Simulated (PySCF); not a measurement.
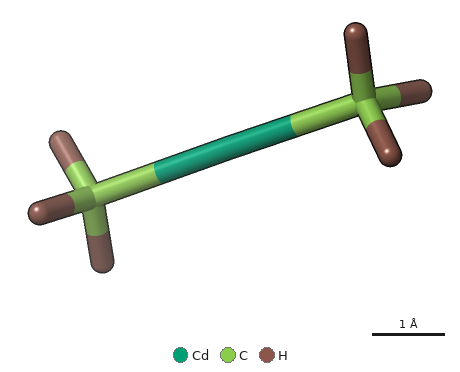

C2H6Cd, before the relaxation. Style: stick. Shown from a free direction.

The start comes from GFN2-xTB.

Computed with PBE0-D3(BJ)/def2-SVP geometry optimisation, gas phase (PySCF).

```xyz
9

Cd    0.0232    0.0179   -0.0001
C    -0.0024   -0.0144    2.2126
H    -0.4380    0.9017    2.6128
H     1.0053   -0.1100    2.6178
H    -0.5929   -0.8555    2.5791
C     0.0051    0.0167   -2.2125
H    -1.0183    0.0158   -2.5899
H     0.5081   -0.8675   -2.6054
H     0.5097    0.8952   -2.6145
```

Q: Where does the relaxation end?

A: Over 4 geometry steps the energy falls by 0.115 eV. Largest force component: 1.1 eV/Å at the start, 0.0072 eV/Å at the end. The atom that moves furthest after the best rigid fit is H9 (0.11 Å). Largest moves by element: H 0.11 Å, C 0.10 Å, Cd 0.02 Å. Among the contacts that change: Cd1–C2 2.213 → 2.115 Å, C2–H3 1.091 → 1.101 Å. The run took roughly 14 core-seconds on a shared host.

The structure at the end:

```xyz
9

Cd    0.0054    0.0042    0.0000
C    -0.0027   -0.0139    2.1148
H    -0.4393    0.9139    2.5165
H     1.0190   -0.1085    2.5147
H    -0.5952   -0.8598    2.4974
C     0.0042    0.0151   -2.1148
H    -1.0250    0.0171   -2.5066
H     0.5160   -0.8745   -2.5141
H     0.5177    0.9064   -2.5079
```

The end point in the same view:

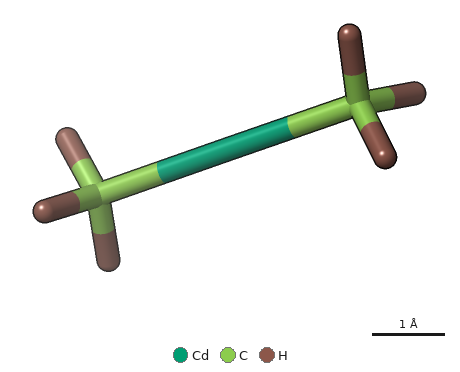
